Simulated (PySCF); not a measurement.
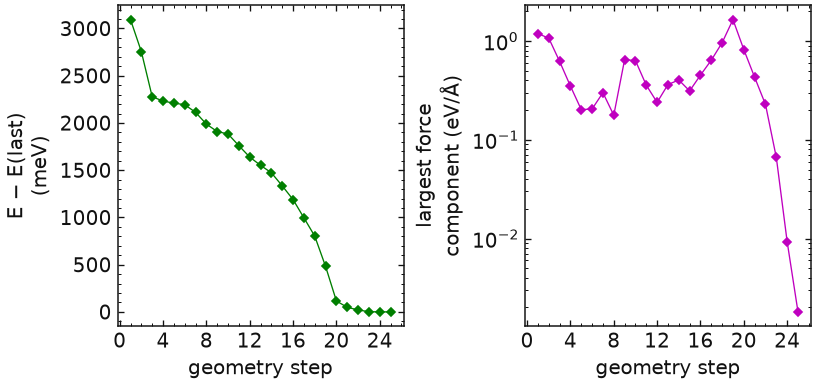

History of a geometry optimisation. The start has point group C2h, which is kept, and the end D2h. A held symmetry can leave a saddle point.

- system: Rb2F2 molecule
- method: RKS-based PBE0, Rb def2-TZVP with ECP28, F def2-TZVP; non-relativistic Hamiltonian with scalar-relativistic core potentials; density fitting in PySCF

Question: How did the optimisation end?

Answer: The optimisation met its thresholds at geometry 25, counting the start as the first. The energy fell by about 3100 meV from the first step to the last. The largest force component goes from about 1.2 eV/Å at the start to 1.8 × 10⁻³ eV/Å at the end.

Question: By which step was nine tenths of the energy gained?

Answer: By step 20 of 25.

Timing: the PySCF run behind this (4 atoms in its input) needed 86 s on 2 threads of Intel Xeon Platinum 8488C (Sapphire Rapids). The host was shared with other jobs, which can slow a run.
